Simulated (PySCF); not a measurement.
# C₅H₇FNP, SMILES `CCn1cpc(F)c1`: electronic structure

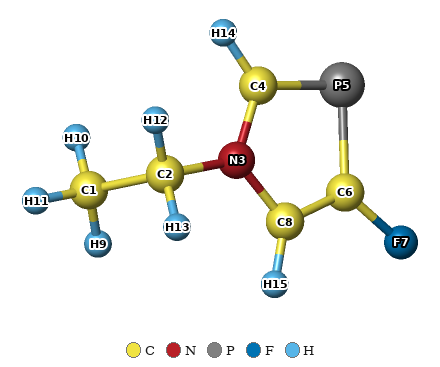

The molecule, with its atoms numbered as below. No frequency check shows the geometry to be a minimum.

Coordinates in Å:

```
C1       2.9243    0.3218   -0.7515
C2       2.1913    0.1486    0.5776
N3       0.7755   -0.0382    0.3726
C4       0.2062   -1.2443    0.1665
P5      -1.4802   -1.2067   -0.1606
C6      -1.3639    0.5465   -0.0138
F7      -2.4030    1.3919   -0.1522
C8      -0.1027    0.9873    0.2658
H9       2.5404    1.1872   -1.2864
H10      2.7863   -0.5578   -1.3757
H11      3.9870    0.4629   -0.5749
H12      2.5827   -0.7233    1.1083
H13      2.3383    1.0324    1.2038
H14      0.8206   -2.1251    0.2243
H15      0.2146    2.0040    0.4048
```

Part 1: Bonding charge

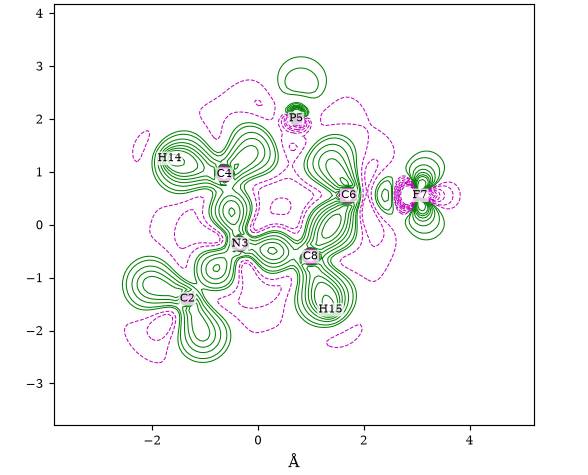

Deformation density (molecule less spherical, spin-averaged free atoms) in a plane through 9 of the atoms; contours at ±0.05 to ±0.8 e/Å³; solid green lines: gain, dashed magenta lines: loss.

Computed with PySCF, PBE0/def2-SVPD, geometry: GFN2-xTB.

**How much density has each bond in this plane gained at its critical point, relative to the free atoms?**

C4–H14: +0.74 e/Å³ at the bond critical point (bond length 1.08 Å). C8–H15: +0.73 e/Å³ at the bond critical point (bond length 1.07 Å). C6–C8: +0.68 e/Å³ at the bond critical point (bond length 1.36 Å). N3–C8: +0.35 e/Å³ at the bond critical point (bond length 1.35 Å). N3–C4: +0.34 e/Å³ at the bond critical point (bond length 1.35 Å). C2–N3: +0.24 e/Å³ at the bond critical point (bond length 1.44 Å). C4–P5: +0.14 e/Å³ at the bond critical point (bond length 1.72 Å). P5–C6: +0.12 e/Å³ at the bond critical point (bond length 1.76 Å); up to 0.6 Å beside the axis the gain reaches +0.45 e/Å³. C6–F7: −0.03 e/Å³ at the bond critical point (bond length 1.35 Å); up to 0.6 Å beside the axis the gain reaches +0.24 e/Å³. In all, 3.4 electrons gather in the regions of gain relative to the promolecule. A small or negative value marks a very polar bond, one between electron-rich atoms, whose free-atom densities already overlap strongly, a long bond to a heavier atom, or a closed-shell contact such as a hydrogen bond.

**Where do the Hirshfeld charges lie?**

The highest Hirshfeld charge is on H15 (+0.06 e), the lowest on F7 (−0.12 e).

Part 2: Bond critical points

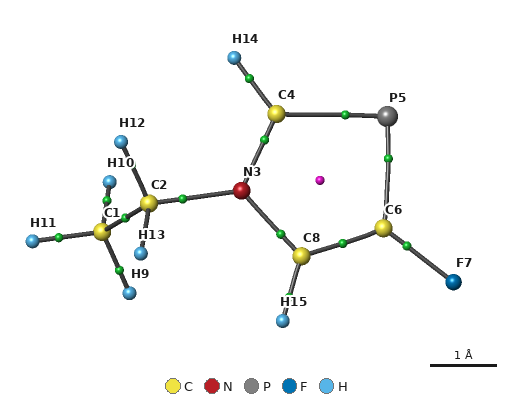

Molecular graph of the electron density (QTAIM): bond paths, bond critical points (green), ring points (magenta, if any); weak paths are dashed.

**How many critical points of each kind are there, and does the count close?**

15 nuclei, 15 bond, 1 ring and 0 cage critical points: 15 − 15 + 1 − 0 = 1, as the Poincaré–Hopf relation requires.

**Give the properties at the bond critical points.**

| bond | length (Å) | ρ (a.u.) | ∇²ρ (a.u.) | ε | H (a.u.) |
| --- | --- | --- | --- | --- | --- |
| C6–C8 | 1.365 | 0.325 | −0.84 | 0.42 | −0.326 |
| N3–C4 | 1.349 | 0.316 | −0.57 | 0.17 | −0.521 |
| N3–C8 | 1.354 | 0.316 | −0.64 | 0.23 | −0.520 |
| C8–H15 | 1.074 | 0.286 | −1.11 | 0.05 | −0.317 |
| C4–H14 | 1.076 | 0.286 | −1.11 | 0.03 | −0.317 |
| C2–H12 | 1.093 | 0.281 | −1.06 | 0.03 | −0.303 |
| C2–H13 | 1.093 | 0.281 | −1.05 | 0.03 | −0.303 |
| C1–H10 | 1.087 | 0.278 | −1.02 | 0.00 | −0.300 |
| C1–H9 | 1.087 | 0.278 | −1.02 | 0.00 | −0.300 |
| C1–H11 | 1.086 | 0.277 | −1.02 | 0.01 | −0.299 |
| C2–N3 | 1.443 | 0.267 | −0.74 | 0.02 | −0.360 |
| C6–F7 | 1.347 | 0.250 | +0.21 | 0.03 | −0.349 |
| C1–C2 | 1.528 | 0.244 | −0.56 | 0.03 | −0.196 |
| C4–P5 | 1.718 | 0.169 | +0.50 | 0.33 | −0.134 |
| P5–C6 | 1.763 | 0.159 | +0.40 | 0.24 | −0.126 |

**What kind of interaction is P5–C6?**

Polar or intermediate (positive Laplacian, negative energy density H): ρ = 0.159, ∇²ρ = +0.40, H = −0.126 a.u. Its ellipticity of 0.24 shows that the density isn't cylindrical about the bond.

Part 3: Local ionisation energy

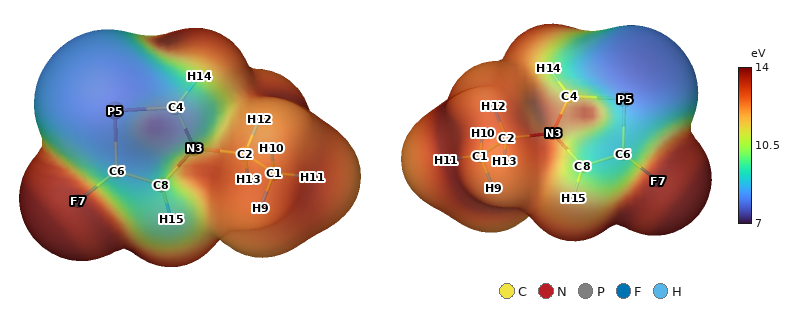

Average local ionisation energy on the surface of electron density 0.001 a.u. (back view left, front view right).

**Where are the most loosely bound electrons on this surface?**

The lowest value is 7.7 eV, 2.3 Å from P5. Further minima include 12.1 eV, 1.3 Å from H11. For comparison, the highest occupied orbital lies at −6.6 eV.

Part 4: Magnetic shielding

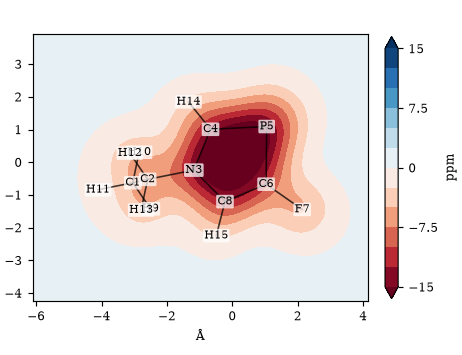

NICSzz (the component normal to the ring) 1.7 Å above the plane of the 5-membered ring N3/C4/P5/C6/C8; GIAO shieldings; atoms are projected onto the map; negative values mean shielding.

Computed with PySCF, PBE0/6-31G*, geometry: GFN2-xTB.

**What does the map say about the ring?**

It is strongly diatropic (aromatic): NICS(0) = −14.6, NICS(1) = −10.6 and −10.4, NICS(1)zz = −26.2 and −24.8 (two faces) ppm.

The PySCF runs shown took 79 s and 2.1 min on 1 thread of AMD EPYC (Zen 3), with other jobs on the host.
